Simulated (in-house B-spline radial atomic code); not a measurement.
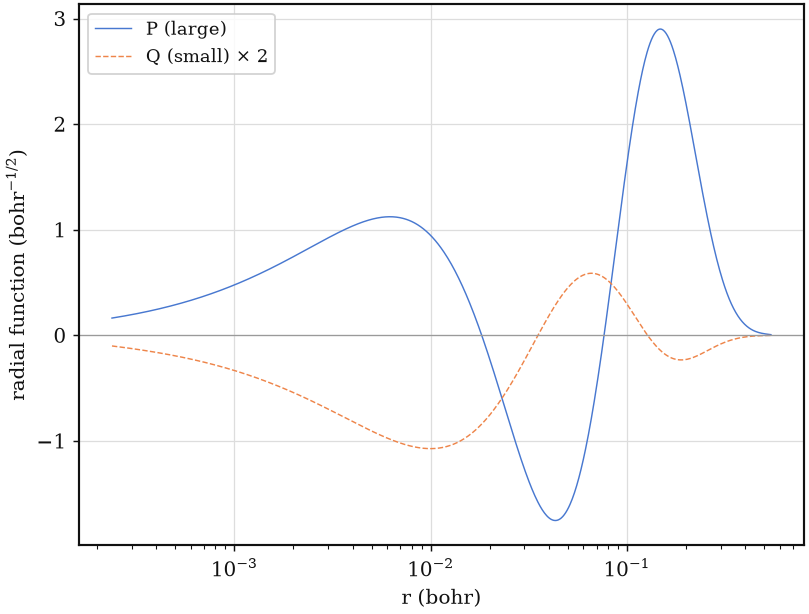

System: the Po⁷²⁺ ion, configuration [Ne] 3s2. The calculation used an in-house B-spline radial code at this level: Dirac-Coulomb PW91, spherical fractional occupations, Fermi nucleus, basis-set limit.

The plot shows the large and small radial components of the 3s1/2 spinor.

Q: What does the plot show?

Answer: The spinor has κ = −1: the large component has l = 0 and 2 radial nodes (r = 0.0182 and 0.0764 bohr), the small one has l = 1. The small component carries 0.98 % of the norm; ⟨r⟩ = 0.155 bohr and the eigenvalue is −9515 eV.

Cost: the calculation behind this took 0.33 s on one thread (processor not recorded).
